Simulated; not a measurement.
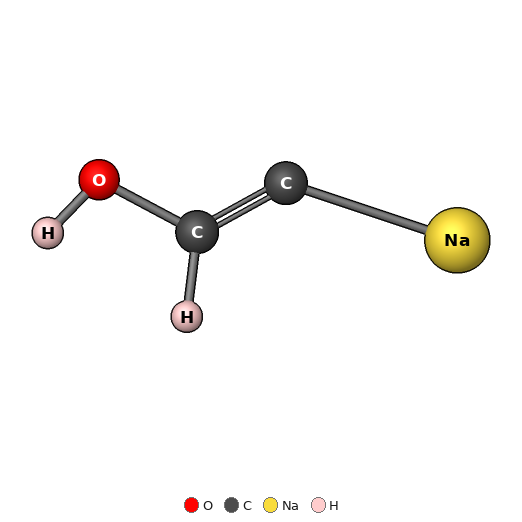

The species has charge −1 and is a spin singlet. The computed structure is the end point of a PBE0-D4/def2-TZVPD optimisation. No frequency run is at hand to confirm it as a minimum. Properties computed with RHF-CCSD(T), frozen core/def2-TZVPPD.

> Give the T1 diagnostic at this level.

0.054.

The CCSD(T)/def2-TZVPPD run behind this (6 atoms in its input) took 2.1 min on 2 threads of Arm Neoverse V2. The host was shared with other jobs. The program was a development build.
